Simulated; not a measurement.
## Single-point calculation of Co$_{3}$Br$_{2}$

- system: Co$_{3}$Br$_{2}$ (P-3m1, 5 atoms in the cell)
- method: DFT PBE, scalar-relativistic, plane waves, PAW, spin-polarised

The structure was built on a prototype by a generator; it need not be a known phase. It belongs to a series of runs on one base structure; here: anti-A-type sesquioxide type (P-3m1, No. 164). Figures and captions count atoms from 1; the log counts them from 0 in places.

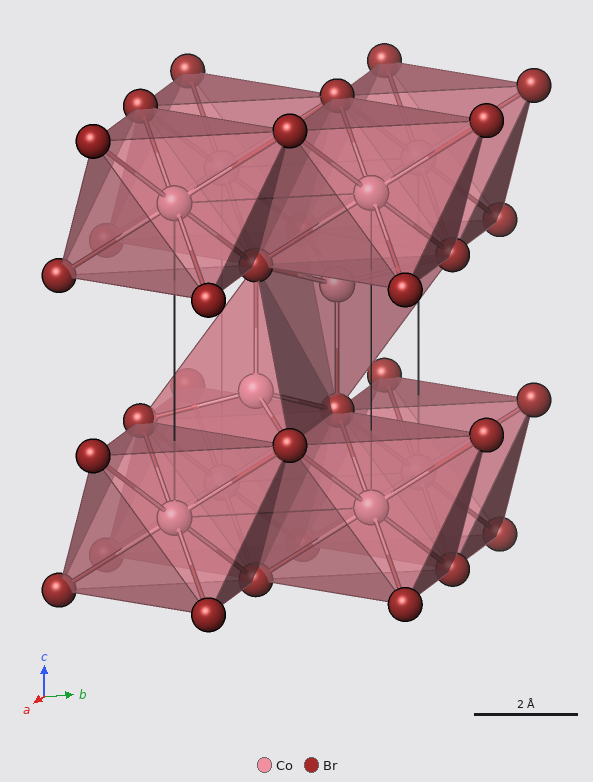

*The structure as given in the input (polyhedral view of the cell of the calculation, seen slightly off an axis; polyhedra are completed across the faces of the cell).*

**Results in brief**

| quantity | value |
| --- | --- |
| outcome | converged |
| space group (tolerance 0.01 Å) | P-3m1 (164) |
| electrons treated | 65 |
| free energy | −20940.5110 eV |
| Fermi energy | 11.643 eV |
| gap on the k-point mesh | none (metallic) |
| net moment of the cell | 5.10 μB |
| integrated absolute moment | 5.54 μB |
| pressure | −3.73 GPa |
| largest force (length of the vector) | 0.207 eV/Å |
| hardware | 1 thread of Arm Neoverse V1, 112 GiB of memory available, shared host |
| wall time | 24 s |
| peak memory | 0.41 GiB |

**Input file**
```yaml
crystal:
  lattice:
    - [4.018128438, 0.0, 0.0]
    - [-2.009064219, 3.4798013029, 0.0]
    - [0.0, 0.0, 6.2515551585]
  atoms:
    - { symbol: Co, position: [0.0, 0.0, 0.0], spin: 3.0 }
    - { symbol: Co, position: [0.3333333333, 0.6666666667, 0.645], spin: 3.0 }
    - { symbol: Co, position: [0.6666666667, 0.3333333333, 0.355], spin: 3.0 }
    - { symbol: Br, position: [0.3333333333, 0.6666666667, 0.245] }
    - { symbol: Br, position: [0.6666666667, 0.3333333333, 0.755] }
basis:
  ecutwfc: 420
kpoints:
  mp_grid: { grid: [6, 6, 4] }
hamiltonian:
  xc: pbe
scf:
  occupations: { method: gaussian, width: 0.1 }
  lower_state_search: "off"
output:
  forces: true
  stress: true
  eigenvalues: true
  populations: true
magnetization:
  spin_polarized: true
```

Launch command:
```bash
dft run input.yaml --threads 1 --pin off --max-ram 2560MiB --backend cpu --events-out ev --progress --plain --runs-dir out
```

**Log**
```
Engine: dft, aarch64-unknown-linux-gnu
Pseudopotentials: kind: paw
Pseudopotential: Co, paw, valence charge 17, recommended cutoff 420 eV (normal), Co.paw
Pseudopotential: Br, paw, valence charge 7, recommended cutoff 420 eV (normal), Br.paw
Functional definition: PBE
  parameter kappa = 0.804
  parameter beta = 0.06672455060314922
  exchange = pbe_x(kappa = kappa, mu = beta*pi^2/3)
  correlation = pbe_c(beta = beta)
Crystal: 5 atoms, lattice volume = 87.411 Å³
Basis set: ecut = 420 eV, 1725 PW (Γ), exchange–correlation on 54×54×90 points (8 copies of the dense FFT grid, shifted against one another)
Bands: 45, of which v1, the nominal top of the filled ones, is band 33 counted from 1 (32 counted from 0)
Symmetry: 12 space group operations
Space group: P-3m1 (ITA 164), of the structure as read, at distance tolerance 4.4e-5 Å
Magnetic group: BNS 164.85 (UNI 1315), of the structure as read, at distance tolerance 4.4e-5 Å
k-points: 24 of 144
Non-local potential: Co, projectors of the file, l = 0: 3, l = 1: 2, l = 2: 3, l = 3: 1
Non-local potential: Br, projectors of the file, l = 0: 2, l = 1: 2, l = 2: 2
PAW form: soft (Blöchl's): semilocal exchange-correlation on the pseudo side does not see the compensation charge
PAW one-centre angular grid: Co, 590 points (default); XC on 64 Gauss nodes
PAW one-centre angular grid: Br, 110 points (default); XC on 64 Gauss nodes
Initial density: superposition of atomic densities (chi_scale 0.1, normalization cell, long waves kept (reshape's long-wave potential 0.03 eV rms))
Starting moments: Σ|m| = 9 μB on 3 of 5 sites
Initial wavefunctions: pseudopotential atomic-orbital guess
Functional: x = pbe(κ = 0.804, μ = 0.2195149727645171), c = pbe(β = 0.06672455060314922)
SCF iter   1: F=—  HF=-20953.682923 eV  |F-HF|=—  |Δ(HF+E_count)|=         —  Δρ=3.54e-1 (↑5.27e-2 ↓3.54e-1)  dr2=1.09e2  dr2_m=2.37e1  M=2.714 μB ∫|m|=2.746 μB  β_m=0.30  ethr=3.10e-3  ⟨swp⟩=8.4  Hψ=8836  notcnv=0
preconditioner: auto → Kerker (q_TF=auto, 2.597 Å⁻¹)  [metal: Δε(μ)=0.006 eV  Ē_g=10.187 eV  σ=0.100 eV  W_gap=0.03  n_scr=22 (ndim 8)  ℏωp=25.4 eV  f_vac=0.005  D(μ)=7.19/eV (n_scr^D=96)]
spin=Collinear: Kerker preconditioning applied to the charge; magnetization (m = ρ↑ − ρ↓) channel mixes plain (no charge-response kernel on spin).
SCF iter   2: F=—  HF=-20941.776238 eV  |F-HF|=—  |Δ(HF+E_count)|=    1.19e1  Δρ=1.63e-1 (↑1.16e-1 ↓1.63e-1)  dr2=2.78e1  dr2_m=9.85e0  M=5.452 μB ∫|m|=5.929 μB  β_m=0.30  ethr=3.10e-3  ⟨swp⟩=3.0  Hψ=5388  notcnv=0  defer=239
Mixer restart at iter 2: flushing history
spin-set hold released at iteration 2 (the charge has settled, or the pull on large starting moments outlasts its swing): the magnetisation degrees of freedom join the quasi-Newton model from the next iteration; the mixer history was flushed
SCF iter   3: F=—  HF=-20944.891701 eV  |F-HF|=—  |Δ(HF+E_count)|=    3.12e0  Δρ=2.74e-1 (↑8.50e-2 ↓2.74e-1)  dr2=7.43e1  dr2_m=1.39e1  M=5.194 μB ∫|m|=5.640 μB  β_m=0.23  ethr=3.10e-3  ⟨swp⟩=3.0  Hψ=4946  notcnv=0  defer=172
SCF iter   4: F=—  HF=-20940.656283 eV  |F-HF|=—  |Δ(HF+E_count)|=    4.24e0  Δρ=6.92e-2 (↑6.65e-2 ↓6.92e-2)  dr2=2.46e0  dr2_m=3.29e0  M=5.076 μB ∫|m|=5.518 μB  β_m=0.19  ethr=3.10e-3  ⟨swp⟩=2.8  Hψ=4600  notcnv=0  defer=214
SCF iter   5: F=—  HF=-20940.514417 eV  |F-HF|=—  |Δ(HF+E_count)|=   1.42e-1  Δρ=5.34e-2 (↑5.34e-2 ↓3.26e-2)  dr2=9.47e-1  dr2_m=1.19e0  M=5.124 μB ∫|m|=5.606 μB  β_m=0.30  ethr=3.10e-3  ⟨swp⟩=2.0  Hψ=2910  notcnv=0  defer=202
SCF iter   6: F=—  HF=-20940.516020 eV  |F-HF|=—  |Δ(HF+E_count)|=   1.60e-3  Δρ=4.60e-2 (↑1.27e-2 ↓4.60e-2)  dr2=2.37e0  dr2_m=3.94e-1  M=5.118 μB ∫|m|=5.584 μB  β_m=0.46  ethr=1.46e-3  ⟨swp⟩=2.4  Hψ=3328  notcnv=0  defer=202
SCF iter   7: F=—  HF=-20940.509292 eV  |F-HF|=—  |Δ(HF+E_count)|=   6.73e-3  Δρ=1.16e-2 (↑7.41e-3 ↓1.16e-2)  dr2=1.54e-1  dr2_m=8.82e-3  M=5.118 μB ∫|m|=5.577 μB  β_m=0.63  ethr=1.46e-3  ⟨swp⟩=2.0  Hψ=2878  notcnv=0  defer=195
SCF iter   8: F=—  HF=-20940.507813 eV  |F-HF|=—  |Δ(HF+E_count)|=   1.48e-3  Δρ=8.10e-3 (↑8.08e-4 ↓8.10e-3)  dr2=5.34e-2  dr2_m=1.37e-2  M=5.101 μB ∫|m|=5.544 μB  β_m=0.65  ethr=2.37e-4  ⟨swp⟩=2.1  Hψ=3004  notcnv=0  defer=196
SCF iter   9: F=—  HF=-20940.508844 eV  |F-HF|=—  |Δ(HF+E_count)|=   1.03e-3  Δρ=5.33e-3 (↑8.35e-4 ↓5.33e-3)  dr2=2.39e-2  dr2_m=5.77e-3  M=5.099 μB ∫|m|=5.541 μB  β_m=0.82  ethr=8.21e-5  ⟨swp⟩=1.1  Hψ=2011  notcnv=0  defer=196
SCF iter  10: F=—  HF=-20940.510844 eV  |F-HF|=—  |Δ(HF+E_count)|=   2.00e-3  Δρ=4.96e-3 (↑6.52e-4 ↓4.96e-3)  dr2=2.64e-2  dr2_m=3.81e-3  M=5.103 μB ∫|m|=5.547 μB  β_m=0.90  ethr=3.67e-5  ⟨swp⟩=1.9  Hψ=2278  notcnv=0  defer=196
SCF iter  11: F=—  HF=-20940.510754 eV  |F-HF|=—  |Δ(HF+E_count)|=   9.01e-5  Δρ=9.81e-4 (↑9.72e-5 ↓9.81e-4)  dr2=9.03e-4  dr2_m=2.02e-4  M=5.102 μB ∫|m|=5.545 μB  β_m=0.95  ethr=3.67e-5  ⟨swp⟩=1.0  Hψ=2078  notcnv=0  defer=196
SCF iter  12: F=—  HF=-20940.510998 eV  |F-HF|=—  |Δ(HF+E_count)|=   2.44e-4  Δρ=1.36e-3 (↑2.60e-4 ↓1.36e-3)  dr2=2.17e-3  dr2_m=2.70e-4  M=5.104 μB ∫|m|=5.547 μB  β_m=0.95  ethr=1.39e-6  ⟨swp⟩=2.4  Hψ=2996  notcnv=0  defer=196
SCF iter  13: F=—  HF=-20940.511102 eV  |F-HF|=—  |Δ(HF+E_count)|=   1.04e-4  Δρ=1.79e-3 (↑2.51e-4 ↓1.79e-3)  dr2=3.62e-3  dr2_m=4.84e-4  M=5.103 μB ∫|m|=5.546 μB  β_m=0.98  ethr=1.39e-6  ⟨swp⟩=2.1  Hψ=2348  notcnv=0  defer=196
SCF iter  14: F=—  HF=-20940.511053 eV  |F-HF|=—  |Δ(HF+E_count)|=   4.90e-5  Δρ=4.07e-4 (↑1.50e-4 ↓4.07e-4)  dr2=2.02e-4  dr2_m=2.05e-5  M=5.102 μB ∫|m|=5.544 μB  β_m=0.96  ethr=1.39e-6  ⟨swp⟩=1.7  Hψ=2064  notcnv=0  defer=196
SCF iter  15: F=—  HF=-20940.511039 eV  |F-HF|=—  |Δ(HF+E_count)|=   1.44e-5  Δρ=3.95e-5 (↑1.61e-5 ↓3.95e-5)  dr2=1.56e-6  dr2_m=2.81e-7  M=5.103 μB ∫|m|=5.545 μB  β_m=0.82  ethr=3.11e-7  ⟨swp⟩=1.5  Hψ=2110  notcnv=0  defer=196
SCF iter  16: F=—  HF=-20940.511044 eV  |F-HF|=—  |Δ(HF+E_count)|=   5.71e-6  Δρ=9.50e-5 (↑1.09e-5 ↓9.50e-5)  dr2=1.03e-5  dr2_m=1.46e-6  M=5.103 μB ∫|m|=5.545 μB  β_m=0.82  ethr=2.40e-9  ⟨swp⟩=2.0  Hψ=3486  notcnv=0  defer=196
SCF iter  17: F=—  HF=-20940.511044 eV  |F-HF|=—  |Δ(HF+E_count)|=   2.28e-7  Δρ=2.06e-5 (↑3.88e-6 ↓2.06e-5)  dr2=5.33e-7  dr2_m=6.98e-8  M=5.103 μB ∫|m|=5.545 μB  β_m=0.90  ethr=2.40e-9  ⟨swp⟩=1.3  Hψ=1997  notcnv=0  defer=196
SCF iter  18: F=—  HF=-20940.511044 eV  |F-HF|=—  |Δ(HF+E_count)|=   1.10e-9  Δρ=1.42e-5 (↑2.18e-6 ↓1.42e-5)  dr2=2.45e-7  dr2_m=3.14e-8  M=5.103 μB ∫|m|=5.545 μB  β_m=0.81  ethr=8.21e-10  ⟨swp⟩=1.0  Hψ=1974  notcnv=0  defer=196
SCF iter  19: F=-20940.511044 eV  HF=-20940.511044 eV  |F-HF|=1.17e-9  |Δ(HF+E_count)|=   5.64e-9  Δρ=9.72e-7 (↑2.76e-7 ↓9.72e-7)  dr2=1.48e-9  dr2_m=1.75e-10  M=5.103 μB ∫|m|=5.545 μB  ethr=1.54e-10  ⟨swp⟩=9.3  Hψ=8725  notcnv=0
SCF 1 converged in 19 iterations: F = -20940.511044 eV  dr2 = 1.48e-9
  greatest PAW one-centre occupation: 1.004 electrons in one spin orbital (limit 2), on the Co atom at site 0 (counted from 0), in its partial waves of l = 1
```

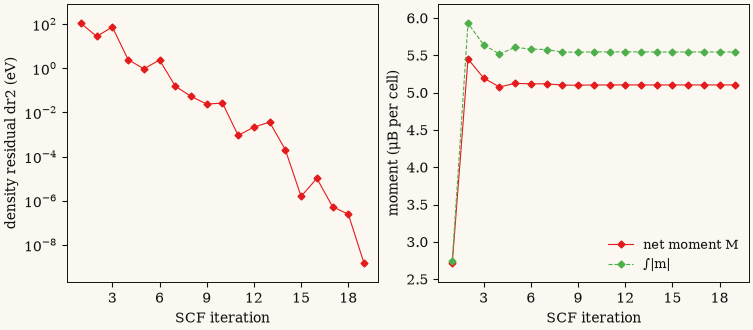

*Convergence of the self-consistent field: density residual dr2 and magnetic moment against the SCF iteration.*

The residual falls unevenly and jumps up by a factor of two or more 4 times on the way down. The net moment goes from 2.7 to 5.1 μB per cell.

```
SCF converged after 19 iterations
Magnetization: 5.1027 μB (35.0513 up, 29.9487 down)
Absolute magnetization: 5.5439 μB (∫|ρ↑−ρ↓|, with the PAW one-centre terms)
Spin contamination: 0.1191 ħ² per cell (⟨S²⟩ above its minimum at these occupations)
Per-site moments (μB) at R_I (Å): [(1.8382871623032133, 1.146696503128515), (1.6087871641173541, 0.9981031322321046), (1.6087871641173537, 0.9981031322321048), (0.09814339718291347, 0.9981031322321048), (0.09814339718291318, 0.9981031322321046)]
Free energy (F): -20940.511044 eV
Harris-Foulkes:  -20940.511044 eV  (|F-HF|=1.17e-9)
Internal energy: -20940.492466 eV  (E = F + TS)
E sigma→0 (E₀):  -20940.501755 eV
Entropy (-TS):   -0.018578 eV (-3.716 meV/atom)
Fermi energy:    11.643387 eV
--- Per-component energies (eV) ---
  E_band       = -1041.389034
  E_kinetic    = 1616.024568
  E_local      = -11889.040177  (includes V_loc(G=0)·N_el)
  E_nonlocal   = 1551.278948
  E_hartree    = 5013.252376
  E_xc         = -994.082847
  E_vxc        = -807.466579  (∫ρ·V_xc dr)
  E_paw        = -9068.514163  (= ΣΔE_a)
  E_vpaw       = -1538.691753  (= ΣTr[D̂ρ^β])
  E_aug_tail   = 0.000269  (compensation charges beyond the density's cutoff)
  E_ewald      = -7169.411439
  E_smearing   = -0.018578  (= −TS)
  E_closure    = 0.000000  (closes the sum)
  Σ components = -20940.511044   (vs F -20940.511044, Δ=0.00e0)
--- Forces (eV/Å), atoms counted from 1 ---
  atom   1  Co    -0.00000000    -0.00000000     0.00000000
  atom   2  Co     0.00000000     0.00000000    -0.04697951
  atom   3  Co     0.00000000    -0.00000000     0.04697951
  atom   4  Br     0.00000000    -0.00000000    -0.20689846
  atom   5  Br     0.00000000     0.00000000     0.20689846
  max |Σ_I F_I| component: 5.55e-17 eV/Å
--- Stress (GPa, compression-positive) ---
       -2.179151      -0.000000       0.000000
       -0.000000      -2.179151      -0.000000
        0.000000      -0.000000      -6.823549
  P = ⅓ Tr σ = -3.7273 GPa (-37.273 kbar)
--- Band table (eV; the first three rows and the last of 48) ---
  k-point 0 ↑: bands = ["-83.9966", "-83.8534", "-83.8506", "-47.4378", "-47.2921", "-47.2921", "-47.2484", "-47.2355", "-47.1789", "-47.1789", "-47.1685", "-47.1685", "-6.7547", "-6.1922", "3.5370", "5.2485", "5.2485", "5.5791", "5.5791", "6.0746", "8.7156", "8.7156", "9.2424", "9.2424", "9.4715", "9.7646", "9.7646", "9.8383", "9.8664", "9.8664", "10.2918", "10.7837", "10.9769", "10.9769", "11.2444", "11.2444", "12.2304", "15.9830", "15.9830", "16.6567", "17.2938", "17.2938", "18.4345", "20.1718", "20.1718"]
  k-point 1 ↑: bands = ["-83.9966", "-83.8534", "-83.8506", "-47.4378", "-47.2921", "-47.2921", "-47.2483", "-47.2355", "-47.1789", "-47.1789", "-47.1685", "-47.1685", "-6.6782", "-6.2810", "3.7863", "5.2387", "5.2387", "5.5522", "5.5847", "5.5847", "8.8159", "8.8159", "9.1444", "9.1444", "9.5363", "9.5713", "9.5713", "9.8991", "10.0520", "10.0520", "10.4025", "11.0067", "11.0067", "11.2979", "11.2979", "11.3878", "12.2082", "15.5679", "15.5679", "16.0952", "17.1558", "17.3268", "17.3268", "20.2053", "20.3283"]
  k-point 2 ↑: bands = ["-83.9965", "-83.8533", "-83.8506", "-47.4378", "-47.2921", "-47.2921", "-47.2483", "-47.2356", "-47.1789", "-47.1789", "-47.1686", "-47.1686", "-6.4888", "-6.4826", "4.2688", "4.8471", "5.2293", "5.2293", "5.5899", "5.5899", "8.9863", "8.9863", "9.0443", "9.0443", "9.3822", "9.3822", "9.6966", "9.7347", "10.1679", "10.1679", "10.6821", "11.0239", "11.0239", "11.3682", "11.3682", "11.9801", "12.2523", "15.2393", "15.2393", "15.4243", "16.3421", "17.2654", "17.2654", "20.6286", "20.6637"]
  k-point 23 ↓: bands = ["-81.9792", "-81.9792", "-81.8605", "-45.3858", "-45.3858", "-45.3671", "-45.3568", "-45.3568", "-45.3519", "-45.2837", "-45.2351", "-45.2351", "-6.0337", "-6.0337", "3.9564", "3.9564", "4.3460", "4.7558", "5.9238", "5.9238", "9.9202", "10.3564", "10.4181", "10.4181", "10.4806", "11.0588", "11.2801", "11.2801", "11.3628", "11.3628", "11.8706", "11.8706", "12.2749", "12.2780", "12.2780", "14.3402", "14.4882", "14.4882", "16.4771", "16.8639", "16.8639", "18.0811", "19.1708", "19.9219", "19.9219"]
--- Löwdin populations: 5 sites ---
  site symbol       q [e]    m [muB]
     0     Co     16.6231     1.7795
     1     Co     16.6471     1.5815
     2     Co     16.6471     1.5815
     3     Br      7.0845     0.1916
     4     Br      7.0845     0.1916
  spilling = 0.014056 (of n_electrons = 65.000000)
```

**File populations.tsv**
```
# site	symbol	l	j	q_up	q_dn
# orbitals = lowdin
# n_electrons = 65.000000
# spilling = 0.014056
0	Co	0_3S	-	0.998889	0.999002
0	Co	0_4S	-	0.289845	0.352914
0	Co	1_3P	-	2.999578	2.999294
0	Co	2_3D	-	4.913002	3.070607
1	Co	0_3S	-	0.997615	0.997790
1	Co	0_4S	-	0.277327	0.292323
1	Co	1_3P	-	2.999529	2.999141
1	Co	2_3D	-	4.839833	3.243513
2	Co	0_3S	-	0.997615	0.997790
2	Co	0_4S	-	0.277327	0.292323
2	Co	1_3P	-	2.999529	2.999141
2	Co	2_3D	-	4.839833	3.243513
3	Br	0_4S	-	0.939601	0.928170
3	Br	1_4P	-	2.698470	2.518307
4	Br	0_4S	-	0.939601	0.928170
4	Br	1_4P	-	2.698470	2.518307
```

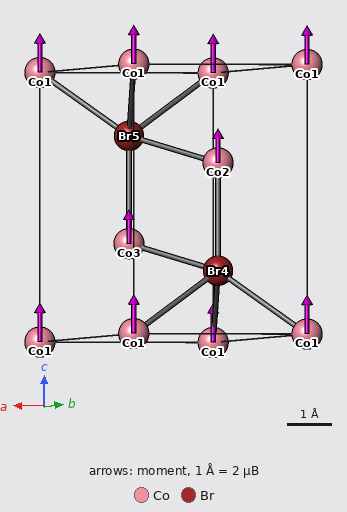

*Magnetic moments of the sites as pink arrows (ball-and-stick view of the cell of the calculation, seen at an oblique angle; atoms are numbered from 1 in the order of the input); small moments hardly show. The run is collinear, so the axis drawn is arbitrary.*

Site moments: Co1 (1.84 μB); Co2, Co3 (1.61 μB); Br4, Br5 (0.10 μB). They are counted near the atoms and needn't add up to the moment of the cell.

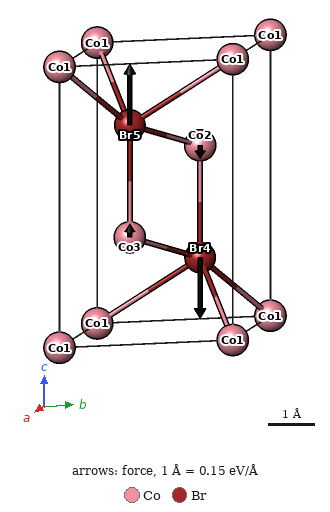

*Forces on the atoms as black arrows (ball-and-stick view of the cell of the calculation, seen slightly off an axis; atoms are numbered from 1 in the order of the input).*

The largest act on Br4, Br5 (0.21 eV/Å). The geometry is not a stationary point of this energy.
